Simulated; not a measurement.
# Calculations on Ti12H

**1. Relaxation**

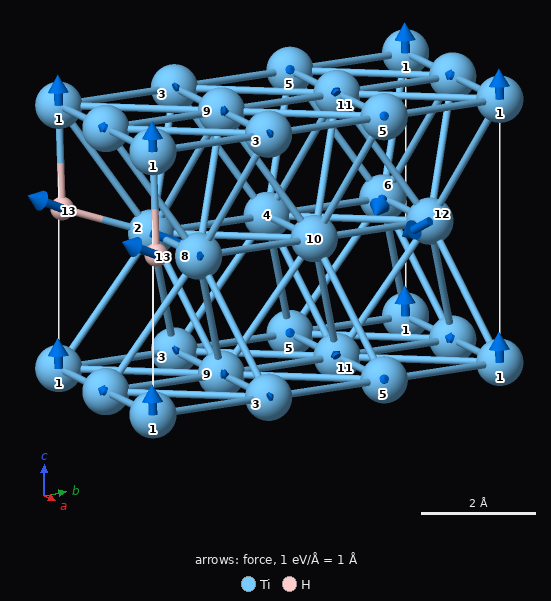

Starting geometry of a defect cell of composition Ti12H with the computed forces as blue arrows. Style: ball-and-stick. Shown: the cell of the calculation, slightly off an axis.

It is an interstitial H in hcp Ti. The run was meant to prepare an end point of a later path (interstitial hop) calculation, from a guessed geometry; whether the relaxed structure still is that end point isn't judged here.

Computed with DFT PBE-D3(BJ), scalar-relativistic, plane waves, PAW.

The input:
```yaml
crystal:
  lattice:
    - [5.9, 0.0, 0.0]
    - [-4.425, 7.664325, 0.0]
    - [0.0, 0.0, 4.6846]
  atoms:
    - { symbol: Ti, position: [0.0, 0.0, 0.0] }
    - { symbol: Ti, position: [0.1666667, 0.2222222, 0.5] }
    - { symbol: Ti, position: [0.0, 0.3333333, 0.0] }
    - { symbol: Ti, position: [0.1666667, 0.5555556, 0.5] }
    - { symbol: Ti, position: [0.0, 0.6666667, 0.0] }
    - { symbol: Ti, position: [0.1666667, 0.8888889, 0.5] }
    - { symbol: Ti, position: [0.5, 0.0, 0.0] }
    - { symbol: Ti, position: [0.6666667, 0.2222222, 0.5] }
    - { symbol: Ti, position: [0.5, 0.3333333, 0.0] }
    - { symbol: Ti, position: [0.6666667, 0.5555556, 0.5] }
    - { symbol: Ti, position: [0.5, 0.6666667, 0.0] }
    - { symbol: Ti, position: [0.6666667, 0.8888889, 0.5] }
    - { symbol: H, position: [0.0013962, 0.0093309, 0.6059852] }
basis:
  ecutwfc: 420.0
kpoints:
  mp_grid: { grid: [3, 2, 4] }
hamiltonian:
  xc: pbe
  dispersion: d3bj
scf:
  occupations: { method: gaussian, width: 0.1 }
  lower_state_search: "off"
relax:
  f_tol: 0.03
  max_steps: 60
  adjacent_minimum: "off"
```

Run as
```bash
dft run input.yaml --threads 4 --pin off --max-ram 10240MiB --backend cpu --events-out ev --progress --plain --runs-dir out
```

### What follows when this structure is relaxed?

It isn't relaxed: the largest force vector, on Ti2, is 1.28 eV/Å. The final displacements follow the starting forces only in part (cosine between the two patterns 0.85). After 3 geometry steps the energy has fallen by 0.130 eV per cell of the calculation. Largest force component: 1.2 eV/Å at the start, 0.028 eV/Å at the end. The atom that moves furthest is Ti2 (0.10 Å roughly along [1 1 −1]). Largest moves by element: Ti 0.10 Å, H 0.05 Å. The cell doesn't change. Near-neighbour distances that change, for instance: Ti2–H13 1.706 → 1.847 Å, Ti2–Ti12 2.950 → 3.076 Å, Ti1–Ti2 2.896 → 3.009 Å, Ti2–Ti6 2.950 → 3.058 Å. Among the angles between lasting bonds that change: Ti1–H13–Ti6 103.6° → 106.6°, Ti2–H13–Ti12 115.5° → 112.8°. Cost: 12 s on 4 threads of Intel(R) Xeon(R) 6975P-C (Granite Rapids) (shared host), peak memory 0.83 GiB.

Limits of the set-up: the periodic images lie only 4.7 Å apart, so the values are limited by the cell's size.

**2. Relaxation**

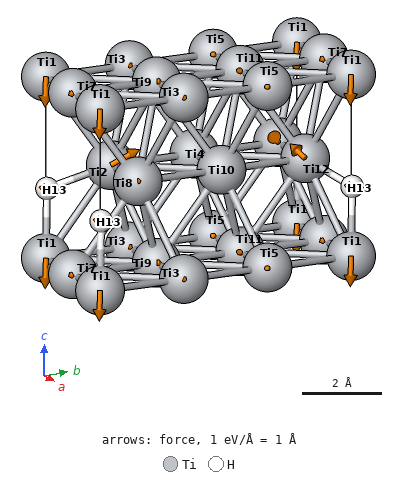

Starting geometry of a defect cell of composition Ti12H with the computed forces as orange arrows. Style: ball-and-stick. Shown: the cell of the calculation, slightly off an axis.

It is an interstitial H in hcp Ti. The run was meant to prepare an end point of a later path (interstitial hop) calculation, from a guessed geometry; whether the relaxed structure still is that end point isn't judged here.

Level of theory: DFT PBE-D3(BJ), scalar-relativistic, plane waves, PAW.

Input
```yaml
crystal:
  lattice:
    - [5.9, 0.0, 0.0]
    - [-4.425, 7.664325, 0.0]
    - [0.0, 0.0, 4.6846]
  atoms:
    - { symbol: Ti, position: [0.0, 0.0, 0.0] }
    - { symbol: Ti, position: [0.16666666, 0.22222222, 0.5] }
    - { symbol: Ti, position: [-1.0e-08, 0.33333333, 0.0] }
    - { symbol: Ti, position: [0.16666666, 0.55555554, 0.5] }
    - { symbol: Ti, position: [-1.0e-08, 0.66666665, 0.0] }
    - { symbol: Ti, position: [0.16666665, 0.88888887, 0.5] }
    - { symbol: Ti, position: [0.5, 0.0, 0.0] }
    - { symbol: Ti, position: [0.66666666, 0.22222222, 0.5] }
    - { symbol: Ti, position: [0.49999999, 0.33333333, 0.0] }
    - { symbol: Ti, position: [0.66666666, 0.55555554, 0.5] }
    - { symbol: Ti, position: [0.49999999, 0.66666665, 0.0] }
    - { symbol: Ti, position: [0.66666665, 0.88888887, 0.5] }
    - { symbol: H, position: [0.00256013, 0.00355219, 0.38336172] }
basis:
  ecutwfc: 420.0
kpoints:
  mp_grid: { grid: [3, 2, 4] }
hamiltonian:
  xc: pbe
  dispersion: d3bj
scf:
  occupations: { method: gaussian, width: 0.1 }
  lower_state_search: "off"
relax:
  f_tol: 0.03
  max_steps: 60
  adjacent_minimum: "off"
```

Run as
```bash
dft run input.yaml --threads 4 --pin off --max-ram 10240MiB --backend cpu --events-out ev --progress --plain --runs-dir out
```

Question: Is this structure relaxed? If not, where do the atoms go?

Answer: It isn't relaxed: the largest force vector, on Ti2, is 0.87 eV/Å. The final displacements follow the starting forces only in part (cosine between the two patterns 0.82). Ti2 moves most: 0.090 Å along [1 1 1]. Largest moves by element: Ti 0.090 Å, H 0.033 Å. The cell stays as it was. Some distances before and after: Ti2–Ti12 2.950 → 3.068 Å, Ti1–Ti2 2.896 → 3.007 Å, Ti2–Ti6 2.950 → 3.056 Å, Ti2–H13 1.763 → 1.848 Å. Over 3 geometry steps the energy falls by 99.0 meV per cell of the calculation. Largest force component: 0.82 eV/Å at the start, 0.027 eV/Å at the end. The run took 10 s on 4 threads of Intel(R) Xeon(R) 6975P-C (Granite Rapids) (shared host), peak memory 0.83 GiB.

Limits of the set-up: the periodic images lie only 4.7 Å apart, so the values are limited by the cell's size.

**3. Path**

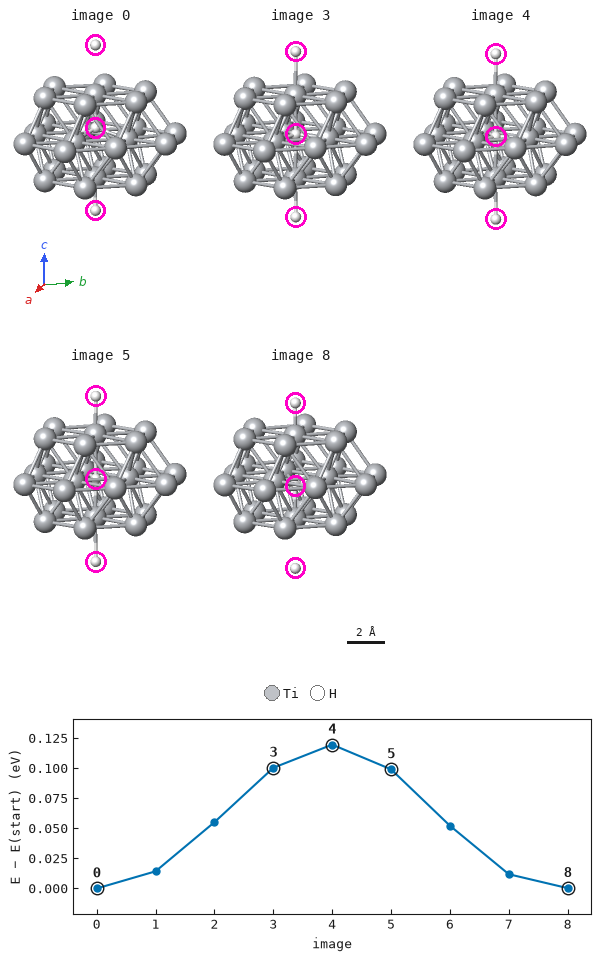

NEB run on Ti with an interstitial H (13 atoms in the cell). Images are numbered from 0 (start) to 8 (end). A ball-and-stick model of the atoms within 4.7 Å of the middle of the path, seen slightly off an axis. The moving atom is ringed, with any periodic copies. Bonds to atoms that aren't drawn are left out.

These are results of an electronic-structure code, DFT PBE-D3(BJ), scalar-relativistic, plane waves, PAW, not measurements.

Input
```yaml
crystal:
  lattice:
    - [5.9, 0.0, 0.0]
    - [-4.425, 7.664325, 0.0]
    - [0.0, 0.0, 4.6846]
  atoms:
    - { symbol: Ti, position: [-0.00154781, -0.00054044, 0.00350107] }
    - { symbol: Ti, position: [0.17644666, 0.23291377, 0.48705771] }
    - { symbol: Ti, position: [-0.00158972, 0.33442156, 0.00090727] }
    - { symbol: Ti, position: [0.16387567, 0.55467573, 0.50634813] }
    - { symbol: Ti, position: [0.00193115, 0.66671871, 0.00606325] }
    - { symbol: Ti, position: [0.17020887, 0.88530967, 0.49201376] }
    - { symbol: Ti, position: [0.49772148, -0.00168308, 0.00028867] }
    - { symbol: Ti, position: [0.66707206, 0.22323158, 0.49751389] }
    - { symbol: Ti, position: [0.50573158, 0.33790422, -0.00183126] }
    - { symbol: Ti, position: [0.6695188, 0.55793822, 0.50418345] }
    - { symbol: Ti, position: [0.49440771, 0.66360052, 0.01010565] }
    - { symbol: Ti, position: [0.65582632, 0.88482239, 0.49288067] }
    - { symbol: H, position: [0.00179364, 0.00335145, 0.60695294] }
basis:
  ecutwfc: 420.0
kpoints:
  mp_grid: { grid: [3, 2, 4] }
hamiltonian:
  xc: pbe
  dispersion: d3bj
scf:
  occupations: { method: gaussian, width: 0.1 }
  lower_state_search: "off"
neb:
  images: 7
  f_tol: 0.03
  initial_path: idpp
  max_iterations: 70
  final_atoms:
    - { symbol: Ti, position: [-0.00121892, -0.00105497, -0.00577255] }
    - { symbol: Ti, position: [0.17540781, 0.23179465, 0.51087478] }
    - { symbol: Ti, position: [-0.00084336, 0.33459998, -0.00167517] }
    - { symbol: Ti, position: [0.16444745, 0.55445468, 0.49399718] }
    - { symbol: Ti, position: [0.00155745, 0.66589942, -0.00607343] }
    - { symbol: Ti, position: [0.17026768, 0.88481349, 0.50680693] }
    - { symbol: Ti, position: [0.49867183, -0.00146884, -0.00107753] }
    - { symbol: Ti, position: [0.66725302, 0.22314605, 0.50239467] }
    - { symbol: Ti, position: [0.5051568, 0.33722968, 0.00088303] }
    - { symbol: Ti, position: [0.66871807, 0.55698957, 0.49617005] }
    - { symbol: Ti, position: [0.49502629, 0.66370838, -0.00955869] }
    - { symbol: Ti, position: [0.65645431, 0.88445943, 0.50630037] }
    - { symbol: H, position: [0.0016616, 0.00231389, 0.39009209] }
  order_check: true
```

Launched with:
```bash
dft run input.yaml --threads 4 --pin off --max-ram 10240MiB --backend cpu --events-out ev --progress --plain --runs-dir out
```

Q: Read off the barrier and say what moves.

A: The barrier is about 0.120 eV in both directions, with image 4 at the top; the ends have the same energy. The H atom travels furthest, 1.02 Å from end to end, along −c, on a straight line. At the highest image its nearest neighbour (Ti) is 1.81 Å away, against 1.85 Å at the start, and the surrounding atoms stand up to 0.07 Å off the mean of their end positions. The band converged in 4 iterations. The largest component of the band force went from 1.6 to 0.02 eV/Å. The climbing image converged on the top of the path. A check of its curvatures didn't confirm a first-order saddle.

Limits of the set-up: the periodic images lie only 4.7 Å apart, so the values are limited by the cell's size.

Cost: 3.3 min on 4 threads of Intel(R) Xeon(R) 6975P-C (Granite Rapids) (shared host), peak memory 2.1 GiB.
